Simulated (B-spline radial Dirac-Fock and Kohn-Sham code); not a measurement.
Neptunium in charge state +3 (Np³⁺) in the configuration [Rn] 5f4. Method: Dirac–Fock ΔSCF energies in intermediate coupling of the two holes, Coulomb rates, valence shells as spectators (computed with a B-spline radial atomic code).

Before looking at the plot, say what to expect. Its caption: The Auger multiplet of an L2 hole with both final holes in M23, broadened by 20 eV full width. Kinetic energies count from the vacuum level; very weak lines are left out. Lines are named by their largest jj component, which in light atoms can differ from the customary names.

The strongest line is L2-M2M3 J=2 at 11.660 keV (48 % of the multiplet), followed by L2-M2M2 J=0 at 10.717 keV (28 %), L2-M2M3 J=1 at 11.673 keV (22 %), L2-M3M3 J=0 at 12.578 keV (0.62 %). The lines shown span 10.72 keV to 12.60 keV.

The result:

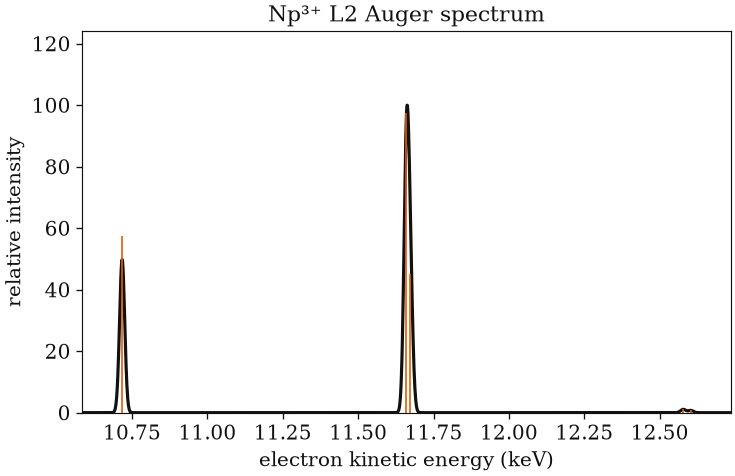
